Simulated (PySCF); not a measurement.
# C2H8NPSi: core binding energies at several levels of theory, part 2 of 4

PySCF 2.14.0. Atoms count from 0. The steps go on from the part before.

## 5. X-ray photoelectron lines: PBE0, X2C

What the job is given:

```
{"job": {"kind": "xps", "xc": "PBE0"}, "charge": 0, "multiplicity": 1}
C      1.911331    -1.183026     0.615627
C      0.782319    -0.526836     0.909904
Si    -0.236405     0.370419    -0.381139
N     -0.493537     2.067201    -0.146553
P     -2.317727    -0.519317    -0.309495
H      2.302292    -1.219907    -0.408624
H      2.498948    -1.714565     1.373203
H      0.440641    -0.525624     1.954685
H      0.481072     0.190996    -1.681776
H      0.287779     2.709638    -0.221361
H     -1.151965     2.376956     0.559853
H     -2.630457    -0.199801    -1.665382
H     -1.871358    -1.842169    -0.609770
```

Level: delta-SCF UKS PBE0, pcX-2 on the ionised atom, pcseg-1 elsewhere, spin-free X2C.

Output:

```text
ground state, core basis on atom 0 (C), 149 functions
  cycle   1  E = -767.48469985  |g| = 4.24e-01
  cycle   2  E = -767.46710589  |g| = 5.12e-01
  cycle   3  E = -767.52829350  |g| = 5.57e-02
  cycle   4  E = -767.52894861  |g| = 2.38e-02
  cycle   5  E = -767.52908963  |g| = 4.99e-03
  cycle   6  E = -767.52909735  |g| = 2.30e-03
  cycle   7  E = -767.52909765  |g| = 5.15e-04
  cycle   8  E = -767.52909642  |g| = 1.08e-04
  E(ground) = -767.52889536 Eh
hole in C 1s of atom 0
  cycle   1  E = -756.29614703  |g| = 1.51e+00
  cycle   2  E = -754.71272979  |g| = 1.97e+00
  cycle   3  E = -756.62539186  |g| = 5.90e-01
  cycle   4  E = -756.83529250  |g| = 2.73e-01
  cycle   5  E = -756.86564007  |g| = 1.26e-01
  cycle   6  E = -756.87285480  |g| = 2.97e-02
  cycle   7  E = -756.87332245  |g| = 1.09e-02
  cycle   8  E = -756.87340016  |g| = 4.45e-03
  cycle   9  E = -756.87342673  |g| = 2.16e-03
  cycle  10  E = -756.87343953  |g| = 1.01e-03
  cycle  11  E = -756.87344308  |g| = 5.10e-04
  cycle  12  E = -756.87344434  |g| = 1.34e-04
  E(ion) = -756.87322699 Eh   <S^2> = 0.7827   hole on atom = 1.000   binding energy = 289.956 eV
ground state, core basis on atom 1 (C), 149 functions
  cycle   1  E = -767.52992227  |g| = 5.89e-02
  cycle   2  E = -767.52978634  |g| = 2.83e-02
  cycle   3  E = -767.52972265  |g| = 3.22e-02
  cycle   4  E = -767.52999456  |g| = 9.00e-04
  cycle   5  E = -767.52999587  |g| = 1.53e-04
  E(ground) = -767.52979557 Eh
hole in C 1s of atom 1
  cycle   1  E = -756.31170829  |g| = 1.52e+00
  cycle   2  E = -754.33507819  |g| = 2.07e+00
  cycle   3  E = -756.60278597  |g| = 6.35e-01
  cycle   4  E = -756.84994819  |g| = 2.88e-01
  cycle   5  E = -756.88186536  |g| = 1.25e-01
  cycle   6  E = -756.88936046  |g| = 2.27e-02
  cycle   7  E = -756.88969800  |g| = 8.73e-03
  cycle   8  E = -756.88978295  |g| = 4.57e-03
  cycle   9  E = -756.88982286  |g| = 2.99e-03
  cycle  10  E = -756.88985727  |g| = 1.30e-03
  cycle  11  E = -756.88986295  |g| = 5.80e-04
  cycle  12  E = -756.88986298  |g| = 1.17e-04
  E(ion) = -756.88964055 Eh   <S^2> = 0.7900   hole on atom = 1.000   binding energy = 289.533 eV
ground state, core basis on atom 2 (Si), 160 functions
  cycle   1  E = -767.59930536  |g| = 2.10e-01
  cycle   2  E = -767.59936328  |g| = 3.43e-02
  cycle   3  E = -767.59937577  |g| = 2.79e-02
  cycle   4  E = -767.59954394  |g| = 5.46e-03
  cycle   5  E = -767.59955122  |g| = 1.34e-03
  cycle   6  E = -767.59955148  |g| = 1.86e-04
  E(ground) = -767.59963559 Eh
hole in Si 1s of atom 2
  cycle   1  E = -698.73496022  |g| = 4.39e+00
  cycle   2  E = -698.90920607  |g| = 2.02e+00
  cycle   3  E = -699.42231612  |g| = 8.02e-01
  cycle   4  E = -699.76139683  |g| = 3.23e-01
  cycle   5  E = -699.81276808  |g| = 1.38e-01
  cycle   6  E = -699.82253952  |g| = 1.87e-02
  cycle   7  E = -699.82274005  |g| = 4.37e-03
  cycle   8  E = -699.82275085  |g| = 1.27e-03
  cycle   9  E = -699.82275137  |g| = 5.14e-04
  cycle  10  E = -699.82275272  |g| = 1.66e-04
  E(ion) = -699.82283673 Eh   <S^2> = 0.7519   hole on atom = 1.000   binding energy = 1844.301 eV
hole in Si 2p of atom 2
  cycle   1  E = -763.34771177  |g| = 1.23e+00
  cycle   2  E = -763.20087611  |g| = 1.11e+00
  cycle   3  E = -763.63116822  |g| = 3.01e-01
  cycle   4  E = -763.68076275  |g| = 1.13e-01
  cycle   5  E = -763.68611895  |g| = 5.14e-02
  cycle   6  E = -763.68757546  |g| = 5.62e-03
  cycle   7  E = -763.68759486  |g| = 1.35e-03
  cycle   8  E = -763.68759651  |g| = 6.55e-04
  cycle   9  E = -763.68759545  |g| = 3.20e-04
  E(ion) = -763.68769254 Eh   <S^2> = 0.7538   hole on atom = 1.002   binding energy = 106.449 eV
  2p3/2 = 106.221 eV   2p1/2 = 106.838 eV
ground state, core basis on atom 3 (N), 149 functions
  cycle   1  E = -767.54169904  |g| = 7.29e-02
  cycle   2  E = -767.54168449  |g| = 1.84e-02
  cycle   3  E = -767.54165293  |g| = 2.25e-02
  cycle   4  E = -767.54176418  |g| = 1.72e-03
  cycle   5  E = -767.54176444  |g| = 1.88e-04
  E(ground) = -767.54158271 Eh
hole in N 1s of atom 3
  cycle   1  E = -751.99726906  |g| = 1.87e+00
  cycle   2  E = -751.65014566  |g| = 1.86e+00
  cycle   3  E = -752.66523025  |g| = 2.83e-01
  cycle   4  E = -752.68971026  |g| = 1.07e-01
  cycle   5  E = -752.69582716  |g| = 3.59e-02
  cycle   6  E = -752.69643159  |g| = 1.24e-02
  cycle   7  E = -752.69651788  |g| = 2.24e-03
  cycle   8  E = -752.69652213  |g| = 8.83e-04
  cycle   9  E = -752.69652285  |g| = 3.77e-04
  E(ion) = -752.69619030 Eh   <S^2> = 0.7603   hole on atom = 1.000   binding energy = 403.964 eV
ground state, core basis on atom 4 (P), 160 functions
  cycle   1  E = -767.62239566  |g| = 2.42e-01
  cycle   2  E = -767.62241418  |g| = 3.12e-02
  cycle   3  E = -767.62231792  |g| = 3.36e-02
  cycle   4  E = -767.62255319  |g| = 6.03e-03
  cycle   5  E = -767.62255991  |g| = 9.82e-04
  cycle   6  E = -767.62255835  |g| = 2.61e-04
  E(ground) = -767.62232035 Eh
hole in P 1s of atom 4
  cycle   1  E = -687.57340433  |g| = 4.76e+00
  cycle   2  E = -687.52482400  |g| = 2.15e+00
  cycle   3  E = -688.07970744  |g| = 1.00e+00
  cycle   4  E = -688.68836312  |g| = 2.41e-01
  cycle   5  E = -688.71426923  |g| = 1.08e-01
  cycle   6  E = -688.71915751  |g| = 3.94e-02
  cycle   7  E = -688.71992164  |g| = 1.25e-02
  cycle   8  E = -688.72000195  |g| = 3.49e-03
  cycle   9  E = -688.72000852  |g| = 1.40e-03
  cycle  10  E = -688.72000901  |g| = 4.18e-04
  E(ion) = -688.71979636 Eh   <S^2> = 0.7518   hole on atom = 1.000   binding energy = 2147.047 eV
hole in P 2p of atom 4
  cycle   1  E = -762.24755952  |g| = 1.36e+00
  cycle   2  E = -762.30695336  |g| = 1.00e+00
  cycle   3  E = -762.61566358  |g| = 1.62e-01
  cycle   4  E = -762.62784500  |g| = 8.72e-02
  cycle   5  E = -762.63138592  |g| = 3.34e-02
  cycle   6  E = -762.63197052  |g| = 6.82e-03
  cycle   7  E = -762.63199469  |g| = 1.32e-03
  cycle   8  E = -762.63199612  |g| = 6.28e-04
  cycle   9  E = -762.63199634  |g| = 2.48e-04
  E(ion) = -762.63179165 Eh   <S^2> = 0.7528   hole on atom = 1.002   binding energy = 135.799 eV
  2p3/2 = 135.561 eV   2p1/2 = 136.443 eV
```

Run time: 54 s. Hardware: 1 thread of Arm Neoverse V2, shared host; peak memory 0.61 GiB.

Binding energies by hole, beside the orbital energy of the ground state; the difference holds orbital relaxation and, for a density functional, its self-interaction error:

```
       hole  stands for                   environment  ΔSCF (eV; 2p as the shell's mean)  −ε (eV)   ⟨S²⟩
  C1s on C0          C0          terminal =CH2 carbon                             289.96    278.7  0.783
  C1s on C1          C1                     alkene CH                             289.53    278.3  0.790
Si1s on Si2         Si2  silicon bonded to C, N, P, H                            1844.30   1806.9  0.752
Si2p on Si2         Si2  silicon bonded to C, N, P, H                             106.43     99.7  0.754
  N1s on N3          N3    nitrogen bonded to Si, 2 H                             403.96    391.1  0.760
  P1s on P4          P4  phosphorus bonded to Si, 2 H                            2147.05   2106.1  0.752
  P2p on P4          P4  phosphorus bonded to Si, 2 H                             135.85    128.6  0.753
```

With the spin-orbit splitting: Si2 2p3/2 106.22, 2p1/2 106.84 eV; P4 2p3/2 135.56, 2p1/2 136.44 eV. The table gives each 2p level as the mean over the whole 2p shell (two parts 2p3/2, one part 2p1/2), which differs a little from the single hole in the log.

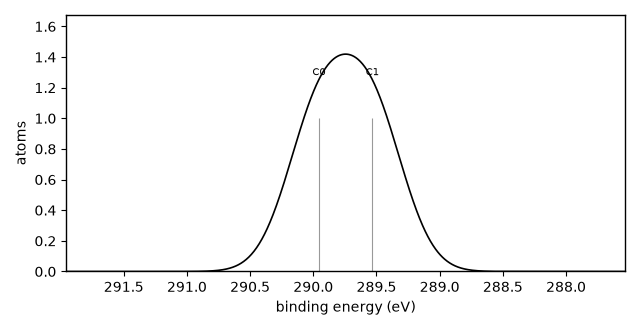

The C1s photoelectron lines, weighted by the number of atoms. Lines are broadened to a width of 0.60 eV (Gaussian).

## 6. Core holes by ΔSCF: PBE, X2C

Settings changed since step 5:

```diff
@@ -1,2 +1,2 @@
-{"job": {"kind": "xps", "xc": "PBE0"}, "charge": 0, "multiplicity": 1}
+{"job": {"kind": "xps", "xc": "PBE"}, "charge": 0, "multiplicity": 1}
 C      1.911331    -1.183026     0.615627
```

Method: delta-SCF UKS PBE, pcX-2 on the ionised atom, pcseg-1 elsewhere, spin-free X2C.

Output:

```text
ground state, core basis on atom 0 (C), 149 functions
  cycle   1  E = -767.37718574  |g| = 5.77e-01
  cycle   2  E = -767.22712194  |g| = 9.68e-01
  cycle   3  E = -767.45720187  |g| = 1.24e-01
  cycle   4  E = -767.46103170  |g| = 4.60e-02
  cycle   5  E = -767.46147634  |g| = 2.08e-02
  cycle   6  E = -767.46158232  |g| = 8.25e-03
  cycle   7  E = -767.46160193  |g| = 1.32e-03
  cycle   8  E = -767.46160361  |g| = 4.03e-04
  E(ground) = -767.46128201 Eh
hole in C 1s of atom 0
  cycle   1  E = -756.24399861  |g| = 1.52e+00
  cycle   2  E = -752.77978706  |g| = 2.69e+00
  cycle   3  E = -756.45401677  |g| = 7.55e-01
  cycle   4  E = -755.93123610  |g| = 1.16e+00
  cycle   5  E = -756.74957900  |g| = 3.22e-01
  cycle   6  E = -756.80251592  |g| = 1.62e-01
  cycle   7  E = -756.82055826  |g| = 5.84e-02
  cycle   8  E = -756.82260834  |g| = 2.30e-02
  cycle   9  E = -756.82292759  |g| = 4.94e-03
  cycle  10  E = -756.82294062  |g| = 1.58e-03
  cycle  11  E = -756.82294123  |g| = 6.29e-04
  cycle  12  E = -756.82294190  |g| = 1.87e-04
  E(ion) = -756.82260653 Eh   <S^2> = 0.7725   hole on atom = 1.000   binding energy = 289.493 eV
ground state, core basis on atom 1 (C), 149 functions
  cycle   1  E = -767.46205959  |g| = 7.34e-02
  cycle   2  E = -767.46140455  |g| = 5.31e-02
  cycle   3  E = -767.46080779  |g| = 7.03e-02
  cycle   4  E = -767.46216625  |g| = 5.60e-03
  cycle   5  E = -767.46217855  |g| = 6.53e-04
  cycle   6  E = -767.46217934  |g| = 3.11e-04
  E(ground) = -767.46185452 Eh
hole in C 1s of atom 1
  cycle   1  E = -756.25754296  |g| = 1.53e+00
  cycle   2  E = -753.51363198  |g| = 2.45e+00
  cycle   3  E = -756.45109524  |g| = 7.31e-01
  cycle   4  E = -756.65153329  |g| = 5.92e-01
  cycle   5  E = -756.80540219  |g| = 2.34e-01
  cycle   6  E = -756.83218032  |g| = 8.21e-02
  cycle   7  E = -756.83569460  |g| = 3.59e-02
  cycle   8  E = -756.83631410  |g| = 1.09e-02
  cycle   9  E = -756.83639318  |g| = 2.02e-03
  cycle  10  E = -756.83639959  |g| = 1.13e-03
  cycle  11  E = -756.83640077  |g| = 6.25e-04
  cycle  12  E = -756.83640184  |g| = 1.25e-04
  E(ion) = -756.83605441 Eh   <S^2> = 0.7749   hole on atom = 1.000   binding energy = 289.143 eV
ground state, core basis on atom 2 (Si), 160 functions
  cycle   1  E = -767.53163586  |g| = 2.69e-01
  cycle   2  E = -767.53151880  |g| = 5.39e-02
  cycle   3  E = -767.53124387  |g| = 5.46e-02
  cycle   4  E = -767.53192945  |g| = 1.28e-02
  cycle   5  E = -767.53197106  |g| = 3.88e-03
  cycle   6  E = -767.53197507  |g| = 7.98e-04
  cycle   7  E = -767.53197596  |g| = 3.19e-04
  E(ground) = -767.53207579 Eh
hole in Si 1s of atom 2
  cycle   1  E = -698.70199978  |g| = 4.42e+00
  cycle   2  E = -698.00517290  |g| = 2.60e+00
  cycle   3  E = -698.56474300  |g| = 1.32e+00
  cycle   4  E = -699.54632311  |g| = 6.39e-01
  cycle   5  E = -699.70229446  |g| = 4.16e-01
  cycle   6  E = -699.79571899  |g| = 6.85e-02
  cycle   7  E = -699.79849527  |g| = 2.59e-02
  cycle   8  E = -699.79902598  |g| = 8.57e-03
  cycle   9  E = -699.79906697  |g| = 2.53e-03
  cycle  10  E = -699.79906918  |g| = 1.14e-03
  cycle  11  E = -699.79907240  |g| = 1.95e-04
  E(ion) = -699.79917769 Eh   <S^2> = 0.7515   hole on atom = 1.000   binding energy = 1843.106 eV
hole in Si 2p of atom 2
  cycle   1  E = -763.29045206  |g| = 1.24e+00
  cycle   2  E = -762.59520501  |g| = 1.55e+00
  cycle   3  E = -763.46162339  |g| = 5.10e-01
  cycle   4  E = -763.59488546  |g| = 2.61e-01
  cycle   5  E = -763.62225960  |g| = 1.38e-01
  cycle   6  E = -763.63332503  |g| = 1.94e-02
  cycle   7  E = -763.63358562  |g| = 3.84e-03
  cycle   8  E = -763.63359171  |g| = 2.17e-03
  cycle   9  E = -763.63359462  |g| = 8.63e-04
  cycle  10  E = -763.63359555  |g| = 1.45e-04
  E(ion) = -763.63371814 Eh   <S^2> = 0.7522   hole on atom = 1.002   binding energy = 106.080 eV
  2p3/2 = 105.845 eV   2p1/2 = 106.469 eV
ground state, core basis on atom 3 (N), 149 functions
  cycle   1  E = -767.47381391  |g| = 9.18e-02
  cycle   2  E = -767.47360277  |g| = 3.55e-02
  cycle   3  E = -767.47325176  |g| = 5.23e-02
  cycle   4  E = -767.47392481  |g| = 7.67e-03
  cycle   5  E = -767.47394025  |g| = 1.97e-03
  cycle   6  E = -767.47394181  |g| = 6.44e-04
  cycle   7  E = -767.47394329  |g| = 9.05e-05
  E(ground) = -767.47368307 Eh
hole in N 1s of atom 3
  cycle   1  E = -751.93973643  |g| = 1.88e+00
  cycle   2  E = -748.63744635  |g| = 2.85e+00
  cycle   3  E = -752.36067069  |g| = 6.42e-01
  cycle   4  E = -752.53557148  |g| = 4.00e-01
  cycle   5  E = -752.62664645  |g| = 1.58e-01
  cycle   6  E = -752.63663321  |g| = 8.47e-02
  cycle   7  E = -752.64061397  |g| = 2.44e-02
  cycle   8  E = -752.64093343  |g| = 6.24e-03
  cycle   9  E = -752.64095788  |g| = 1.92e-03
  cycle  10  E = -752.64096077  |g| = 6.45e-04
  cycle  11  E = -752.64096155  |g| = 1.91e-04
  E(ion) = -752.64049602 Eh   <S^2> = 0.7584   hole on atom = 1.000   binding energy = 403.632 eV
ground state, core basis on atom 4 (P), 160 functions
  cycle   1  E = -767.55523526  |g| = 3.09e-01
  cycle   2  E = -767.55524543  |g| = 4.20e-02
  cycle   3  E = -767.55490006  |g| = 5.04e-02
  cycle   4  E = -767.55537616  |g| = 1.86e-02
  cycle   5  E = -767.55545134  |g| = 4.59e-03
  cycle   6  E = -767.55545543  |g| = 1.19e-03
  cycle   7  E = -767.55545641  |g| = 2.02e-04
  E(ground) = -767.55508162 Eh
hole in P 1s of atom 4
  cycle   1  E = -687.54354237  |g| = 4.79e+00
  cycle   2  E = -683.94089306  |g| = 3.16e+00
  cycle   3  E = -673.54956394  |g| = 3.26e+00
  cycle   4  E = -688.63510386  |g| = 3.31e-01
  cycle   5  E = -688.56079536  |g| = 5.08e-01
  cycle   6  E = -688.69031177  |g| = 1.24e-01
  cycle   7  E = -688.69832102  |g| = 2.83e-02
  cycle   8  E = -688.69862875  |g| = 1.74e-02
  cycle   9  E = -688.69875282  |g| = 9.47e-03
  cycle  10  E = -688.69880509  |g| = 1.44e-03
  cycle  11  E = -688.69880629  |g| = 2.32e-04
  E(ion) = -688.69848853 Eh   <S^2> = 0.7514   hole on atom = 1.000   binding energy = 2145.797 eV
hole in P 2p of atom 4
  cycle   1  E = -762.19114321  |g| = 1.37e+00
  cycle   2  E = -759.93769477  |g| = 2.01e+00
  cycle   3  E = -762.07433698  |g| = 8.95e-01
  cycle   4  E = -762.56470571  |g| = 1.41e-01
  cycle   5  E = -762.56814955  |g| = 1.39e-01
  cycle   6  E = -762.57680543  |g| = 5.32e-02
  cycle   7  E = -762.57828621  |g| = 1.31e-02
  cycle   8  E = -762.57835382  |g| = 8.02e-03
  cycle   9  E = -762.57839146  |g| = 1.93e-03
  cycle  10  E = -762.57839282  |g| = 5.24e-04
  cycle  11  E = -762.57839363  |g| = 8.26e-05
  E(ion) = -762.57808424 Eh   <S^2> = 0.7517   hole on atom = 1.002   binding energy = 135.431 eV
  2p3/2 = 135.201 eV   2p1/2 = 136.092 eV
```

Wall time 28 s (1 thread of Arm Neoverse V2, shared host); peak memory 0.55 GiB.

Binding energies by hole, beside the orbital energy of the ground state; the difference holds orbital relaxation and, for a density functional, its self-interaction error:

```
       hole  stands for                   environment  ΔSCF (eV; 2p as the shell's mean)  −ε (eV)   ⟨S²⟩
  C1s on C0          C0          terminal =CH2 carbon                             289.49    269.4  0.773
  C1s on C1          C1                     alkene CH                             289.14    269.0  0.775
Si1s on Si2         Si2  silicon bonded to C, N, P, H                            1843.11   1783.6  0.751
Si2p on Si2         Si2  silicon bonded to C, N, P, H                             106.05     94.1  0.752
  N1s on N3          N3    nitrogen bonded to Si, 2 H                             403.63    380.3  0.758
  P1s on P4          P4  phosphorus bonded to Si, 2 H                            2145.80   2081.1  0.751
  P2p on P4          P4  phosphorus bonded to Si, 2 H                             135.50    122.5  0.752
```

With the spin-orbit splitting: Si2 2p3/2 105.84, 2p1/2 106.47 eV; P4 2p3/2 135.20, 2p1/2 136.09 eV. The table gives each 2p level as the mean over the whole 2p shell (two parts 2p3/2, one part 2p1/2), which differs a little from the single hole in the log.

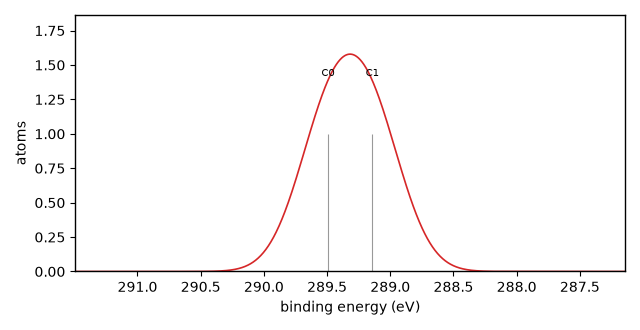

The C1s photoelectron lines, weighted by the number of atoms. Lines are broadened to a width of 0.60 eV (Gaussian).

[end of part 2 of 4]
